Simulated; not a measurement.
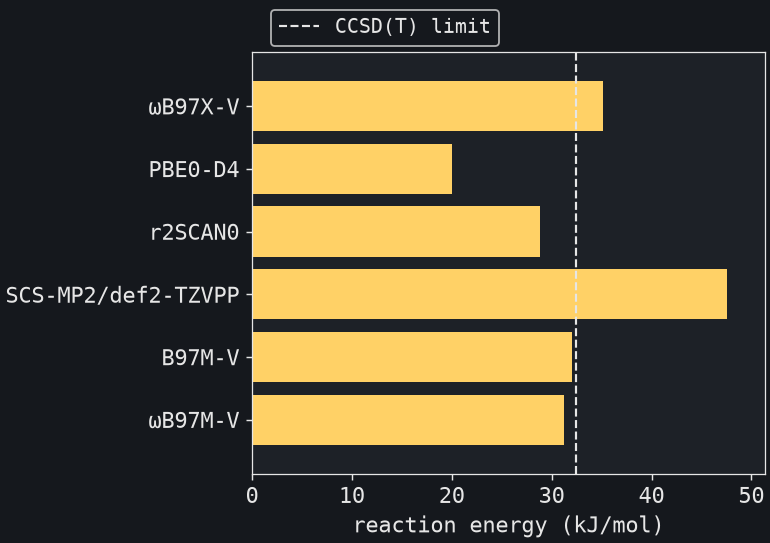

Electronic reaction energy of GeSiH₆O ([SiH3][O][GeH3]) + PH₃O₂ (OPO) → GePH₅O₂ (O[P](O)[GeH3]) + SiH₄O (O[SiH3]) (SMILES in brackets) at several levels (functionals in def2-TZVPP unless a basis is named), isolated molecules at PBE0-D4 triple-zeta geometries, minima by their frequencies, no zero-point or thermal terms. The line is frozen-core CCSD(T) at the basis limit (MP2 extrapolated from triple and quadruple zeta, plus CCSD(T) less MP2 in a smaller set). No dispersion term is added to r2SCAN0. The distance of SCS-MP2/def2-TZVPP to the limit includes basis error. The limit lies 5.5 kJ/mol from CCSD(T)/def2-TZVPP, so the line itself is uncertain by a part of that.

Question: What do zero-point energy and temperature add?

Answer: Zero-point change 0.2 kJ/mol; at 298.15 K and 1 bar the CCSD(T) limit plus thermal terms gives an enthalpy of reaction of 34.0 and a free energy of 38.1 kJ/mol (harmonic PBE0-D4 modes, ideal gas).

Question: Give the values.

Answer:
| level | kJ/mol | less CCSD(T) limit |
| --- | --- | --- |
| ωB97X-V | 35.2 | 2.7 |
| PBE0-D4 | 20.0 | −12.4 |
| r2SCAN0 | 28.8 | −3.6 |
| SCS-MP2/def2-TZVPP | 47.5 | 15.1 |
| B97M-V | 32.0 | −0.4 |
| ωB97M-V | 31.2 | −1.2 |
| CCSD(T) limit | 32.4 | 0.0 |

Known limits of this run: no scalar relativity up to krypton; outer-core shells are correlated without core-valence functions, which makes the correlated values less sure.
